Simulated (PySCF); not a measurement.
# C6H4ClNO2: NMR shielding calculation

- system: C6H4ClNO2
- method: GIAO PBE0/pcSseg-2 NMR shielding, non-relativistic, gas phase (PySCF 2.14.0)

The geometry comes from this level: PBE0-D3(BJ)/def2-TZVP. Figures and captions count atoms from 1; the log counts them from 0 in places.

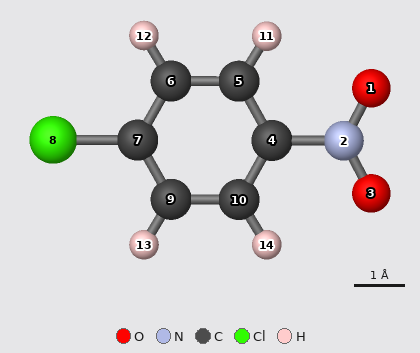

The input geometry (ball-and-stick view, seen on its broad side; atoms are numbered from 1 in the order of the input). Bond lengths as drawn: C–C 1.38 to 1.39 Å, C–Cl 1.72 Å, C–H 1.08 Å, C–N 1.46 Å and N–O 1.21 Å.

**The input**
```
{"job": {"kind": "nmr", "xc": "PBE0", "basis": "pcSseg-2"}, "charge": 0, "multiplicity": 1}
O     -2.801420     1.209385    -0.657370
N     -2.248171     0.135096    -0.749925
O     -2.754154    -0.872767    -1.193762
C     -0.860888     0.047945    -0.290186
C     -0.250695     1.180824     0.219231
C      1.059056     1.098037     0.653120
C      1.728895    -0.115399     0.568101
Cl     3.358735    -0.217986     1.108183
C      1.109141    -1.247530     0.055683
C     -0.200509    -1.165033    -0.378529
H     -0.804560     2.108111     0.269733
H      1.563999     1.965855     1.056240
H      1.652485    -2.181482    -0.000048
H     -0.716177    -2.024825    -0.783521
```

The first line tells a small driver script what to run in PySCF; the rest is the geometry in Å.

Launch command:
```bash
OMP_NUM_THREADS=2 python <driver script> task.json out
```

**The program's output**
```
coarse grid: 13856 points
cycle   1  E = -895.6536450130  dE =  2.305e+00  |g| = 1.179e+00  |ddm| = 3.157e+00
cycle   2  E = -895.1191316047  dE =  5.345e-01  |g| = 2.188e+00  |ddm| = 2.413e+00
cycle   3  E = -895.8964602433  dE = -7.773e-01  |g| = 1.278e-01  |ddm| = 1.613e+00
cycle   4  E = -895.8964751192  dE = -1.488e-05  |g| = 1.236e-01  |ddm| = 2.161e-01
cycle   5  E = -895.9002671723  dE = -3.792e-03  |g| = 2.721e-02  |ddm| = 1.192e-01
cycle   6  E = -895.9004470335  dE = -1.799e-04  |g| = 6.660e-03  |ddm| = 3.777e-02
cycle   7  E = -895.9004565743  dE = -9.541e-06  |g| = 2.150e-03  |ddm| = 1.160e-02
final grid: 133896 points
cycle   8  E = -895.9029265806  dE = -8.571e-05  |g| = 1.308e-02  |ddm| = 8.544e-02
cycle   9  E = -895.9028643381  dE =  6.224e-05  |g| = 2.236e-02  |ddm| = 2.952e-02
cycle  10  E = -895.9029586135  dE = -9.428e-05  |g| = 2.887e-03  |ddm| = 1.964e-02
cycle  11  E = -895.9029597188  dE = -1.105e-06  |g| = 1.607e-03  |ddm| = 2.957e-03
cycle  12  E = -895.9029601795  dE = -4.607e-07  |g| = 3.816e-04  |ddm| = 1.364e-03
cycle  13  E = -895.9029602076  dE = -2.812e-08  |g| = 8.898e-05  |ddm| = 3.259e-04
cycle  14  E = -895.9029602088  dE = -1.245e-09  |g| = 4.208e-05  |ddm| = 1.453e-04
cycle  15  E = -895.9029602092  dE = -4.031e-10  |g| = 9.950e-06  |ddm| = 4.781e-05
```

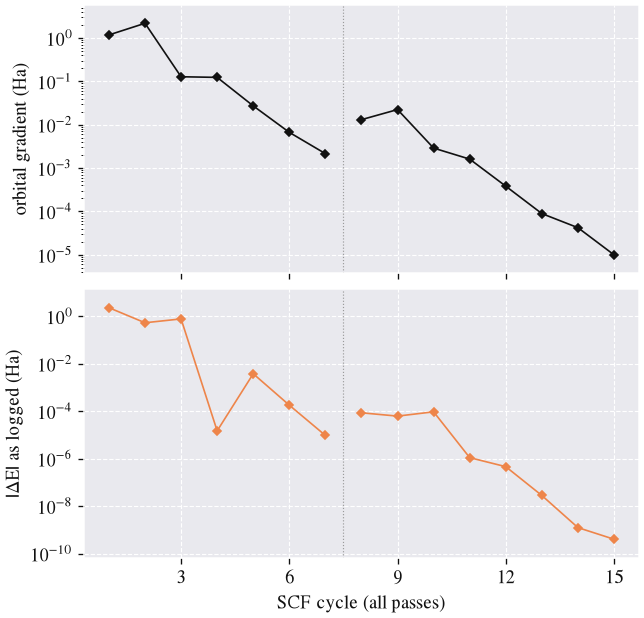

Convergence of the self-consistent field: orbital gradient and size of the energy change against the SCF cycle. The dotted line marks the change from a coarse to the final integration grid. The first 7 cycles use a coarse grid, the final grid takes over at cycle 8, and the field converges after 15 cycles in all.

```
converged SCF energy = -895.9029602092

GIAO shielding tensors (ppm)
atom      isotropic    diamagn.    paramagn.     s11        s22        s33       span
  0 O     -287.598     395.800    -683.398   -636.218   -425.349    198.774    834.992
  1 N     -138.114     305.841    -443.955   -283.439   -181.328     50.426    333.865
  2 O     -287.615     395.766    -683.380   -636.202   -425.361    198.718    834.920
  3 C       30.722     258.372    -227.650    -48.461     32.356    108.270    156.731
  4 C       50.539     256.466    -205.926    -44.701     19.458    176.861    221.562
  5 C       47.276     254.757    -207.481    -50.592     35.824    156.596    207.188
  6 C       27.588     251.952    -224.364    -76.757     34.335    125.186    201.943
  7 Cl     680.676    1144.714    -464.037    491.828    590.535    959.666    467.838
  8 C       47.277     254.741    -207.465    -50.590     35.816    156.604    207.194
  9 C       50.516     256.456    -205.940    -44.739     19.442    176.845    221.584
 10 H       22.776      31.805      -9.029     18.953     22.670     26.706      7.753
 11 H       23.778      30.629      -6.852     19.580     22.791     28.963      9.384
 12 H       23.778      30.604      -6.826     19.580     22.791     28.962      9.382
 13 H       22.773      31.780      -9.006     18.948     22.665     26.706      7.758
```

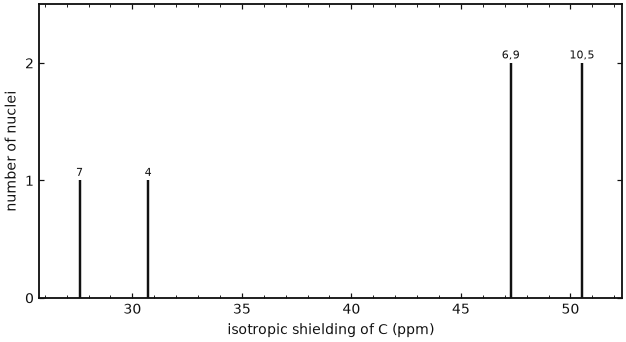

Isotropic shieldings of the carbon nuclei in this fixed geometry, labelled by atom number; shielding grows to the right, so chemical shift grows to the left. The least shielded is C7 (27.6 ppm), the most shielded C5 (50.5 ppm).

**Results in brief**

- outcome: converged
- total energy: −895.902960 hartree
- HOMO: −8.01 eV
- LUMO: −2.73 eV
- dipole moment: 3.24 D
- isotropic shielding, O: −287.6 ppm
- isotropic shielding, N: −138.1 ppm
- isotropic shielding, C: 27.6 to 50.5 ppm
- isotropic shielding, Cl: 680.7 ppm
- isotropic shielding, H: 22.8 to 23.8 ppm
- hardware: 2 CPU threads, shared host
- wall time: 2.9 min (CPU time 5.8 min)
- peak memory: 2.9 GiB

Hardware: 2 threads of AMD EPYC. The machine was shared with other jobs.
